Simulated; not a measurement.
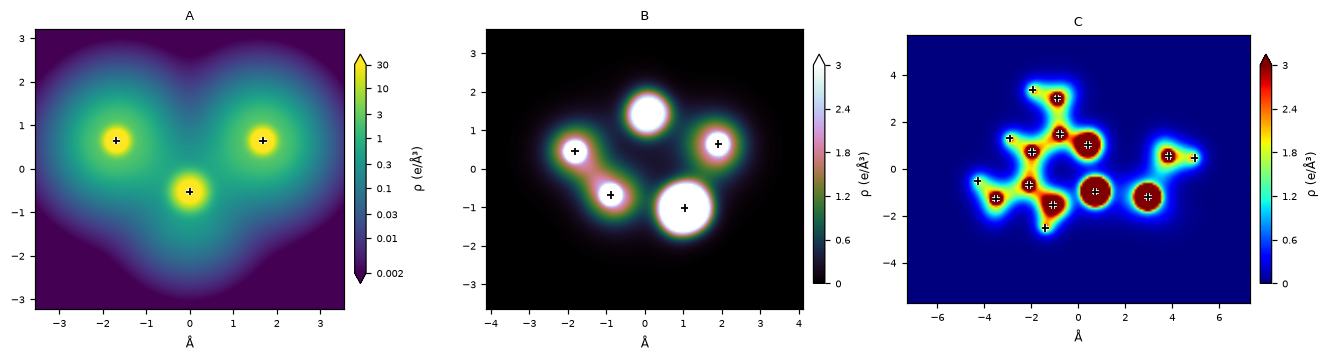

The electron density of 3 systems, each on a plane through atoms (crosses mark nuclei in the plane).

Theory: RKS PBE0-D4/def2-TZVP.

System 1: C₈H₁₇AsCuNO (Cu(acnac)(AsMe3)), the plane of atoms O2, Cu1 and N8. Geometry: PBE-D4/def2-SVP.

```xyz
29

Cu   -0.6335    0.1879    0.0479
O     1.3813    0.1430   -0.0566
C     2.0515    1.2327   -0.0767
C     3.5616    1.0682   -0.1483
C     1.5208    2.5462   -0.0358
C     0.1531    2.9271    0.0281
C    -0.1625    4.4120    0.0181
N    -0.8695    2.0735    0.0736
H     4.1102    2.0296   -0.1604
H     3.9069    0.4646    0.7178
H     3.8254    0.4892   -1.0589
H     2.2490    3.3690   -0.0602
H     0.7320    5.0335    0.2098
H    -0.9286    4.6560    0.7834
H    -0.5778    4.7100   -0.9685
H    -1.7718    2.5599    0.1190
As   -1.2721   -1.9794    0.0522
C    -2.3145   -2.7156   -1.4450
C     0.2988   -3.1597    0.0047
C    -2.2504   -2.7572    1.5715
H    -2.4338   -3.8125   -1.3429
H    -1.7907   -2.4870   -2.3931
H    -3.3108   -2.2336   -1.4681
H     0.9081   -2.8845   -0.8771
H     0.9084   -2.9605    0.9066
H     0.0148   -4.2296   -0.0383
H    -1.6880   -2.5526    2.5029
H    -3.2456   -2.2786    1.6486
H    -2.3723   -3.8514    1.4456
```

System 2: C₄Ti₄, the plane of atoms C5, Ti3 and C7. Geometry: PBE0-D4/def2-SVP.

```xyz
8

Ti   -1.2302    1.9208   -0.5453
Ti   -0.6255   -0.5213   -1.0584
Ti   -0.4134   -0.3179    1.5953
Ti    1.7257   -0.1520   -0.2554
C    -0.7868   -1.8137    0.5162
C     0.5754   -1.5699    0.2996
C     0.2415    1.1049    0.4301
C     0.5133    1.3492   -0.9821
```

System 3: Cl₂H₂Si, the plane of atoms Cl2, Si1 and Cl3. Geometry: PBE-D4/def2-TZVP.

```xyz
5

Si   -0.1157    0.0005   -0.0809
Cl   -0.1203   -0.0214    1.9748
Cl    1.8140    0.0146   -0.7898
H    -0.7933    1.2409   -0.5388
H    -0.7848   -1.2346   -0.5652
```

### Match each panel to its system.

Panel A is system 3, Cl₂H₂Si: the plane holds Si and Cl. Si–Cl (2.06 Å): ρ at the midpoint is about 0.91 e/Å³. Panel B is system 2, C₄Ti₄: the plane holds Ti and C. C–Ti (1.88 Å): ρ is about 1 e/Å³ halfway. Panel C is system 1, C₈H₁₇AsCuNO: the plane holds Cu, O, C, N, H and As. C–O (1.28 Å): ρ at the midpoint is about 2.8 e/Å³.

Run times: 3 timed runs behind this (PBE0-D4/def2-TZVP single point; inputs of 5 to 29 atoms) needed 1 to 39 s of wall time each, on 4 threads of Arm Neoverse V1 or Arm Neoverse V2. Launch command of the longest: `dft run in.yaml --threads 4 --pin off --events-out ev --progress --plain --max-ram 6963MiB`. The hosts were shared with other jobs. The program was a development build.
